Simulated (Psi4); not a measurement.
# AlNH$_{3}$Br: energy and gradient calculation

- system: AlNH$_{3}$Br, SMILES [NH2][AlH][Br]
- method: PBE0/def2-SVPD, RKS (Psi4 1.11)

The geometry comes from this level: PBE0-D4/def2-TZVP.

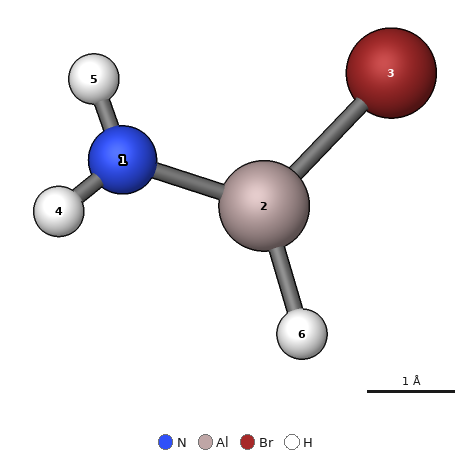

The structure as given in the input (ball-and-stick view, seen at a tilt; atoms are numbered from 1 in the order of the input). Sticks mark near contacts. Bond lengths as drawn: Al–Br 2.26 Å, Al–H 1.57 Å, Al–N 1.76 Å and H–N 1.01 Å.

Input file (input.dat):
```
memory 1600 MB

molecule {
  0 1
  N     -0.538600     0.312000    -0.787000
  Al     0.365200    -0.088000     0.664600
  Br     1.477000    -2.053200     0.688500
  H     -1.070300     1.158600    -0.909700
  H     -0.597900    -0.268200    -1.607800
  H      0.406800     0.874700     1.905200
  symmetry c1
}

set globals {
  basis                   def2-SVPD
  scf_type                df
  scf_initial_accelerator ediis
}

result, w = gradient("pbe0", return_wfn=True)
print_variables()
```

Run on 1 thread of AMD EPYC (Zen 3), 64 GiB of memory available, shared host.

Command:
```bash
psi4 -n 1 input.dat output.dat
```

The program's output:
```
Psi4 1.11 release

gradient() will perform analytic gradient computation.

   => Loading Basis Set <=

    Name: DEF2-SVPD
    Role: ORBITAL
    Keyword: BASIS

         ---------------------------------------------------------
                                   SCF
                              RKS Reference
                        1 Threads,   1525 MiB Core
         ---------------------------------------------------------

  ==> Geometry <==

    Molecular point group: c1
    Full point group: C1

    Geometry (in Angstrom), charge = 0, multiplicity = 1:

       Center              X                  Y                   Z               Mass
    ------------   -----------------  -----------------  -----------------  -----------------
         N           -1.495291908439     1.599450072673    -1.280219381609    14.003074004430
         AL          -0.591491908439     1.199450072673     0.171380618391    26.981538530000
         BR           0.520308091561    -0.765749927327     0.195280618391    78.918337600000
         H           -2.026991908439     2.446050072673    -1.402919381609     1.007825032230
         H           -1.554591908439     1.019250072673    -2.101019381609     1.007825032230
         H           -0.549891908439     2.162150072673     1.411980618391     1.007825032230

  Running in c1 symmetry.

  Rotational constants: A =      0.71851  B =      0.07898  C =      0.07116 [cm^-1]
  Rotational constants: A =  21540.49132  B =   2367.85999  C =   2133.34943 [MHz]
  Nuclear repulsion =  205.868110537006402

  Charge       = 0
  Multiplicity = 1
  Electrons    = 58
  Nalpha       = 29
  Nbeta        = 29

  ==> Algorithm <==

  SCF Algorithm Type is DF.
  DIIS enabled.
  MOM disabled.
  Fractional occupation disabled.
  Guess Type is SAD.
  Energy threshold   = 1.00e-08
  Density threshold  = 1.00e-08
  Integral threshold = 1.00e-12

  ==> Primary Basis <==

  Basis Set: DEF2-SVPD
    Blend: DEF2-SVPD
    Number of shells: 45
    Number of basis functions: 109
    Number of Cartesian functions: 117
    Spherical Harmonics?: true
    Max angular momentum: 2

  ==> DFT Potential <==

   => LibXC <=

    Version 7.1.2

   => Composite Functional: PBE0 <=

    PBE0 Hyb-GGA Exchange-Correlation Functional

    Deriv               =              1
    GGA                 =           TRUE
    Meta                =          FALSE

    Exchange Hybrid     =           TRUE
    MP2 Hybrid          =          FALSE

   => Exchange Functionals <=

    0.7500   Perdew, Burke & Ernzerhof

   => Exact (HF) Exchange <=

    0.2500               HF

   => Correlation Functionals <=

    1.0000   Perdew, Burke & Ernzerhof

   => LibXC Density Thresholds  <==

    XC_HYB_GGA_XC_PBEH:  1.00E-15

   => Molecular Quadrature <=

    Radial Scheme          =       TREUTLER
    Pruning Scheme         =           NONE
    Nuclear Scheme         =       TREUTLER

    Blocking Scheme        =         OCTREE
    BS radius alpha        =              1
    Pruning alpha          =              1
    Radial Points          =             75
    Spherical Points       =            302
    Total Points           =         131191
    Total Blocks           =           1048
    Max Points             =            256
    Max Functions          =            106
    Weights Tolerance      =       1.00E-15

   => Loading Basis Set <=

    Name: (DEF2-SVPD AUX)
    Role: JKFIT
    Keyword: DF_BASIS_SCF

  ==> Integral Setup <==

  DFHelper Memory: AOs need 0.050 GiB; user supplied 0.791 GiB.
  SCF_SUBTYPE=INCORE selected. In-core MEM_DF algorithm will be used.
  Using in-core AOs.

  ==> MemDFJK: Density-Fitted J/K Matrices <==

    J tasked:                   Yes
    K tasked:                   Yes
    wK tasked:                   No
    Memory [MiB]:               810
    Algorithm:                 Core
    Schwarz Cutoff:           1E-12
    Mask sparsity (%):       2.9795
    Fitting Condition:        1E-10

   => Auxiliary Basis Set <=

  Basis Set: (DEF2-SVPD AUX)
    Blend: DEF2-UNIVERSAL-JKFIT
    Number of shells: 141
    Number of basis functions: 525
    Number of Cartesian functions: 679
    Spherical Harmonics?: true
    Max angular momentum: 5

  Cached 100.0% of DFT collocation blocks in 0.326 [GiB].

  Minimum eigenvalue in the overlap matrix is 1.6408037978E-04.
  Reciprocal condition number of the overlap matrix is 2.2506405128E-05.
    Using symmetric orthogonalization.

  ==> Pre-Iterations <==

  SCF Guess: Superposition of Atomic Densities via on-the-fly atomic UHF (no occupation information).

   -------------------------
    Irrep   Nso     Nmo
   -------------------------
     A        109     109
   -------------------------
    Total     109     109
   -------------------------

  ==> Iterations <==

                           Total Energy        Delta E     RMS |[F,P]|

   @DF-RKS iter SAD: -2870.40071988954696   -2.87040e+03   0.00000e+00
   @DF-RKS iter   1: -2871.79912871693205   -1.39841e+00   1.42110e-02 EDIIS/DIIS
   @DF-RKS iter   2: -2871.37087257633357    4.28256e-01   1.55854e-02 EDIIS/DIIS
   @DF-RKS iter   3: -2872.29851876087514   -9.27646e-01   3.04149e-03 EDIIS/DIIS
   @DF-RKS iter   4: -2872.34560503061994   -4.70863e-02   4.04390e-04 EDIIS/DIIS
   @DF-RKS iter   5: -2872.34621808431439   -6.13054e-04   1.47107e-04 EDIIS/DIIS
   @DF-RKS iter   6: -2872.34637929121618   -1.61207e-04   3.84077e-05 DIIS
   @DF-RKS iter   7: -2872.34639043948073   -1.11483e-05   6.59761e-06 DIIS
   @DF-RKS iter   8: -2872.34639075418318   -3.14702e-07   8.75609e-07 DIIS
   @DF-RKS iter   9: -2872.34639076039002   -6.20685e-09   2.36753e-07 DIIS
   @DF-RKS iter  10: -2872.34639076082703   -4.37012e-10   5.87019e-08 DIIS
   @DF-RKS iter  11: -2872.34639076085205   -2.50111e-11   1.35678e-08 DIIS
   @DF-RKS iter  12: -2872.34639076084886    3.18323e-12   2.25345e-09 DIIS
  Energy and wave function converged.

  ==> Post-Iterations <==

   Electrons on quadrature grid:
      Ntotal   =   57.9999814417 ; deviation = -1.856e-05

    Orbital Energies [Eh]
    ---------------------

    Doubly Occupied:

       1A   -483.187360     2A    -62.620092     3A    -56.408716
       4A    -56.407463     5A    -56.407227     6A    -56.176182
       7A    -14.380257     8A     -8.764973     9A     -6.574879
      10A     -6.569808    11A     -6.568966    12A     -4.205128
      13A     -2.741150    14A     -2.737224    15A     -2.734220
      16A     -2.661360    17A     -2.659939    18A     -2.659283
      19A     -2.655233    20A     -2.655183    21A     -0.855413
      22A     -0.781362    23A     -0.506594    24A     -0.468542
      25A     -0.384875    26A     -0.344229    27A     -0.321859
      28A     -0.308165    29A     -0.289706

    Virtual:

      30A     -0.024759    31A     -0.011934    32A      0.016630
      33A      0.041046    34A      0.059676    35A      0.065258
      36A      0.070557    37A      0.082196    38A      0.092417
      39A      0.096288    40A      0.111463    41A      0.119241
      42A      0.129427    43A      0.137661    44A      0.170389
      45A      0.191794    46A      0.193434    47A      0.217320
      48A      0.223350    49A      0.228975    50A      0.237882
      51A      0.245994    52A      0.264368    53A      0.281900
      54A      0.282157    55A      0.312828    56A      0.343124
      57A      0.372420    58A      0.373879    59A      0.378639
      60A      0.385676    61A      0.403765    62A      0.409006
      63A      0.459055    64A      0.472672    65A      0.493884
      66A      0.494195    67A      0.522815    68A      0.566938
      69A      0.633469    70A      0.656733    71A      0.669671
      72A      0.683930    73A      0.742804    74A      0.743741
      75A      0.767652    76A      0.772669    77A      0.800245
      78A      0.807622    79A      0.821936    80A      0.850074
      81A      0.929799    82A      0.978595    83A      1.049213
      84A      1.051406    85A      1.059647    86A      1.128018
      87A      1.166240    88A      1.322577    89A      1.540202
      90A      1.583292    91A      1.661754    92A      1.748664
      93A      1.763754    94A      1.770198    95A      1.897756
      96A      2.013562    97A      2.125589    98A      2.248926
      99A      2.389181   100A      2.531351   101A      2.659401
     102A      2.915957   103A      3.237129   104A      3.504538
     105A      3.597742   106A      3.605937   107A      3.625856
     108A      3.651006   109A      3.763087

    Final Occupation by Irrep:
              A
    DOCC [    29 ]
    NA   [    29 ]
    NB   [    29 ]

  @DF-RKS Final Energy: -2872.34639076084886

   => Energetics <=

    Nuclear Repulsion Energy =            205.8681105370064017
    One-Electron Energy =               -4406.1744010252696171
    Two-Electron Energy =                1416.6918031722734668
    DFT Exchange-Correlation Energy =     -88.7319034448593698
    Empirical Dispersion Energy =           0.0000000000000000
    VV10 Nonlocal Energy =                  0.0000000000000000
    Total Energy =                      -2872.3463907608493173

Computation Completed

Properties will be evaluated at   0.000000,   0.000000,   0.000000 [a0]

Properties computed using the SCF density matrix

 Multipole Moments:

 ------------------------------------------------------------------------------------
     Multipole            Electronic (a.u.)      Nuclear  (a.u.)        Total (a.u.)
 ------------------------------------------------------------------------------------

 L = 1.  Multiply by 2.5417464519 to convert [e a0] to [Debye]
 Dipole X            :          7.1999762           -7.7046604           -0.5046842
 Dipole Y            :        -10.0490586           10.6111981            0.5621395
 Dipole Z            :          3.3562493           -3.7619234           -0.4056741
 Magnitude           :                                                    0.8574838

 ------------------------------------------------------------------------------------

	total time  =         10 seconds =       0.17 minutes

         ------------------------------------------------------------
                                   SCF GRAD
         ------------------------------------------------------------

  ==> Geometry <==

    Molecular point group: c1
    Full point group: C1

    Geometry (in Angstrom), charge = 0, multiplicity = 1:

       Center              X                  Y                   Z               Mass
    ------------   -----------------  -----------------  -----------------  -----------------
         N           -1.495291908439     1.599450072673    -1.280219381609    14.003074004430
         AL          -0.591491908439     1.199450072673     0.171380618391    26.981538530000
         BR           0.520308091561    -0.765749927327     0.195280618391    78.918337600000
         H           -2.026991908439     2.446050072673    -1.402919381609     1.007825032230
         H           -1.554591908439     1.019250072673    -2.101019381609     1.007825032230
         H           -0.549891908439     2.162150072673     1.411980618391     1.007825032230

  Nuclear repulsion =  205.868110537006402

  ==> Basis Set <==

  Basis Set: DEF2-SVPD
    Blend: DEF2-SVPD
    Number of shells: 45
    Number of basis functions: 109
    Number of Cartesian functions: 117
    Spherical Harmonics?: true
    Max angular momentum: 2

  ==> DFJKGrad: Density-Fitted SCF Gradients <==

    Gradient:                    1
    J tasked:                  Yes
    K tasked:                  Yes
    wK tasked:                  No
    Integrals threads:           1
    Memory [MiB]:             1144
    Schwarz Cutoff:          1E-12
    Fitting Condition:       1E-10

   => Auxiliary Basis Set <=

  Basis Set: (DEF2-SVPD AUX)
    Blend: DEF2-UNIVERSAL-JKFIT
    Number of shells: 141
    Number of basis functions: 525
    Number of Cartesian functions: 679
    Spherical Harmonics?: true
    Max angular momentum: 5

  ==> DFT Potential <==

   => LibXC <=

    Version 7.1.2

   => Composite Functional: PBE0 <=

    PBE0 Hyb-GGA Exchange-Correlation Functional

    Deriv               =              1
    GGA                 =           TRUE
    Meta                =          FALSE

    Exchange Hybrid     =           TRUE
    MP2 Hybrid          =          FALSE

   => Exchange Functionals <=

    0.7500   Perdew, Burke & Ernzerhof

   => Exact (HF) Exchange <=

    0.2500               HF

   => Correlation Functionals <=

    1.0000   Perdew, Burke & Ernzerhof

   => LibXC Density Thresholds  <==

    XC_HYB_GGA_XC_PBEH:  1.00E-15

   => Molecular Quadrature <=

    Radial Scheme          =       TREUTLER
    Pruning Scheme         =           NONE
    Nuclear Scheme         =       TREUTLER

    Blocking Scheme        =         OCTREE
    BS radius alpha        =              1
    Pruning alpha          =              1
    Radial Points          =             75
    Spherical Points       =            302
    Total Points           =         131191
    Total Blocks           =           1048
    Max Points             =            256
    Max Functions          =            106
    Weights Tolerance      =       1.00E-15

  -Total Gradient:
     Atom            X                  Y                   Z
    ------   -----------------  -----------------  -----------------
       1        0.001077454557    -0.000546846634     0.001650863921
       2       -0.002606077032    -0.000021032885    -0.005603419224
       3       -0.001160272871     0.002013087701    -0.000065906314
       4        0.002428762859    -0.003697502006     0.000765128711
       5        0.000428268642     0.002544604275     0.003957403847
       6       -0.000132611183    -0.000256530391    -0.000585692876

	total time  =          2 seconds =       0.03 minutes

  Variable Map:
  ----------------------------------------------------------------------------
  "CURRENT ENERGY"              =>   -2872.346390760849
  "CURRENT REFERENCE ENERGY"    =>   -2872.346390760849
  "DD SOLVATION ENERGY"         =>       0.000000000000
  "DFT FUNCTIONAL TOTAL ENERGY" =>   -2872.346390760849
  "DFT TOTAL ENERGY"            =>   -2872.346390760849
  "DFT VV10 ENERGY"             =>       0.000000000000
  "DFT XC ENERGY"               =>     -88.731903444859
  "GRID ELECTRONS ALPHA"        =>      28.999990720838
  "GRID ELECTRONS BETA"         =>      28.999990720838
  "GRID ELECTRONS TOTAL"        =>      57.999981441676
  "NUCLEAR REPULSION ENERGY"    =>     205.868110537006
  "ONE-ELECTRON ENERGY"         =>   -4406.174401025270
  "PCM POLARIZATION ENERGY"     =>       0.000000000000
  "PE ENERGY"                   =>       0.000000000000
  "SCF ITERATION ENERGY"        =>   -2872.346390760849
  "SCF ITERATIONS"              =>      12.000000000000
  "SCF TOTAL ENERGY"            =>   -2872.346390760849
  "TWO-ELECTRON ENERGY"         =>    1416.691803172273
  "XC GRID RADIAL POINTS"       =>      75.000000000000
  "XC GRID SPHERICAL POINTS"    =>     302.000000000000
  "XC GRID TOTAL POINTS"        =>  131191.000000000000

  Array Variable Map:
  ----------------------------------------------------------------------------
  "CURRENT DIPOLE"              =>      -0.504684194795 ... -0.405674143253 1 by 3
  "CURRENT GRADIENT"            =>       0.001077454557 ... -0.000585692876 6 by 3
  "DFT TOTAL GRADIENT"          =>       0.001077454557 ... -0.000585692876 6 by 3
  "SCF DIPOLE"                  =>      -0.504684194795 ... -0.405674143253 1 by 3
  "SCF TOTAL ENERGIES"          =>   -2870.400719889547 ... -2872.346390760849 1 by 13
  "SCF TOTAL GRADIENT"          =>       0.001077454557 ... -0.000585692876 6 by 3

    Psi4 run time: 0:00:11.78
```

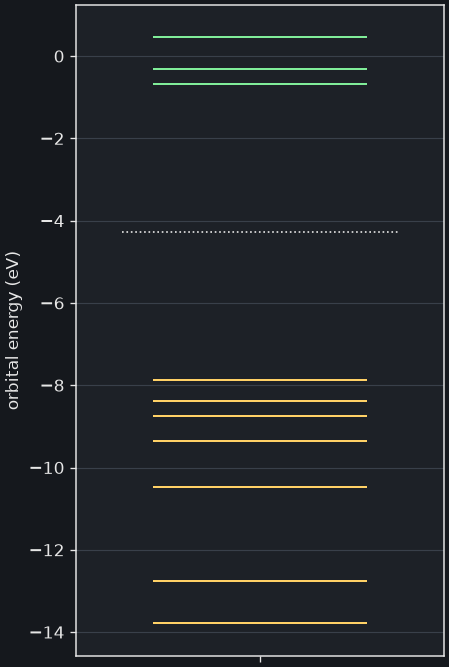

Orbital energies near the frontier; the dotted line parts filled from empty levels, and levels within 0.02 eV of each other stand side by side. Highest filled −7.88 eV, lowest empty −0.67 eV, 7.21 eV apart.

Key numbers:

- outcome: converged
- total energy: −2872.346391 hartree
- basis functions: 109
- largest force: 0.318 eV/Å
- HOMO: −7.88 eV
- LUMO: −0.67 eV
- dipole moment: 2.18 D
- wall time: 14 s
- peak memory: 0.59 GiB
